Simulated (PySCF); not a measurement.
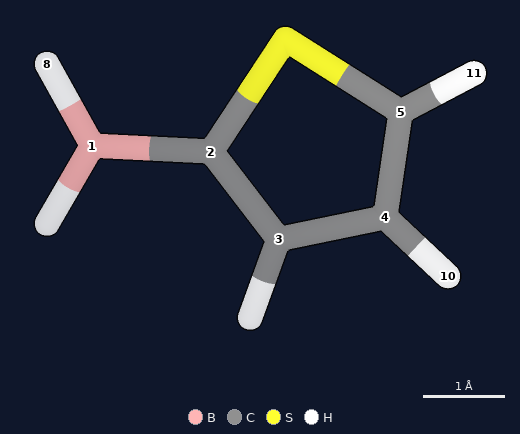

Starting structure of C4H5BS. The picture is a stick view, seen at a tilt.

The start comes from GFN2-xTB.

Theory: PySCF, PBE0-D3(BJ)/def2-SVP geometry optimisation, gas phase.

```xyz
11

B     2.2135    0.1333    0.0766
C     0.6962    0.1705    0.0119
C    -0.1995   -0.8784    0.0596
C    -1.5461   -0.4983   -0.0248
C    -1.6933    0.8540   -0.1398
S    -0.1934    1.6701   -0.1445
H     2.7520   -0.8993    0.1800
H     2.8288    1.1255    0.0247
H     0.1245   -1.9001    0.1549
H    -2.3719   -1.1875   -0.0028
H    -2.6054    1.4130   -0.2218
```

> What does the optimiser find from here?

After 4 geometry steps the energy has fallen by 1.60 kcal/mol. The largest force component goes from 0.99 to 0.013 eV/Å. The atom that moves furthest after the best rigid fit is H8 (0.048 Å). By element the largest moves are H 0.048 Å, C 0.013 Å, S 0.011 Å, B 0.010 Å. Among the contacts that change: B1–H7 1.169 → 1.209 Å, C5–H11 1.073 → 1.090 Å, C4–C5 1.365 → 1.381 Å, C3–H9 1.076 → 1.092 Å.

History of the run:

```
step  E − E(0), kcal/mol  largest force component, eV/Å
   0                0.00                         0.9864
   1               -1.60                         0.1180
   2               -1.60                         0.0322
   3               -1.60                         0.0688
   4               -1.60                         0.0130
```

The structure at the end:

```xyz
11

B     2.2123    0.1435    0.0762
C     0.6939    0.1724    0.0127
C    -0.2040   -0.8910    0.0609
C    -1.5564   -0.5041   -0.0251
C    -1.6928    0.8657   -0.1406
S    -0.1889    1.6600   -0.1433
H     2.7734   -0.9221    0.1828
H     2.8578    1.1637    0.0215
H     0.1348   -1.9241    0.1572
H    -2.4029   -1.1915   -0.0046
H    -2.6217    1.4302   -0.2236
```

Cost: the PBE0-D3(BJ)/def2-SVP geometry optimisation behind this (11 atoms in its input) needed 21 s (wall time) on one thread (processor not recorded).
